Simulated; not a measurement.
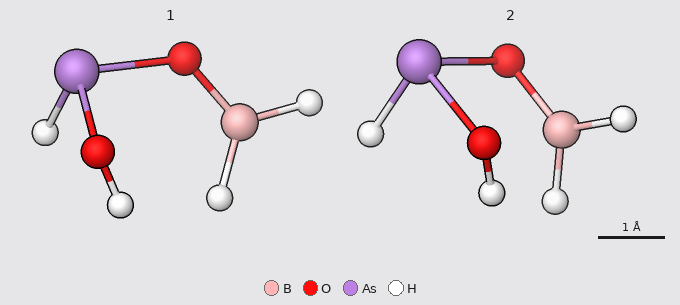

Two geometries of BAsH$_{4}$O$_{2}$, drawn at one scale. One is the start of a relaxation, the other its converged end. The picture is a ball-and-stick view, seen from a free direction.

Method: RKS BHLYP/def2-SVP. Set-up: no spin polarisation; force threshold 0.015 eV/Å; at most 40 steps.

### Which geometry has the lower energy?

Structure 1 is the relaxed one. The run was meant to prepare an end point of a later path (torsion) calculation, from a guessed geometry; whether the relaxed structure still is that end point isn't judged here. The largest move after the best rigid fit is that of an H atom, 1.43 Å. By element the largest moves are H 1.43 Å, O 0.75 Å, B 0.32 Å, As 0.16 Å. Some distances before and after: B–O 2.279 → 3.174 Å, As–O 1.918 → 1.763 Å, B–O 1.398 → 1.336 Å, B–H 1.239 → 1.200 Å. Among the angles between lasting bonds that change: B–O–As 104.4° → 126.8°, As–O–H 103.4° → 114.2°, O–As–O 89.8° → 100.4°. Among other motions, groups turn about B–O by about 90°, As–O by about 30°. The energy falls by 120.6 kJ/mol in 16 accepted moves (17 points after the start). Largest force component: 2.3 eV/Å at the start, 0.0062 eV/Å at the end. The line search rejected the trial step at point 12 of the run, counted from 0.

Time and hardware: the BHLYP/def2-SVP relaxation behind this (8 atoms in its input) took 71 s on 2 threads of Arm Neoverse N1, with a peak memory of 0.2 GiB. Launch command: `dft run input.yaml --threads 2 --pin off --max-ram 3072MiB --backend cpu --events-out ev --progress --plain --runs-dir out`. The host was shared with other jobs. The program was a development build.
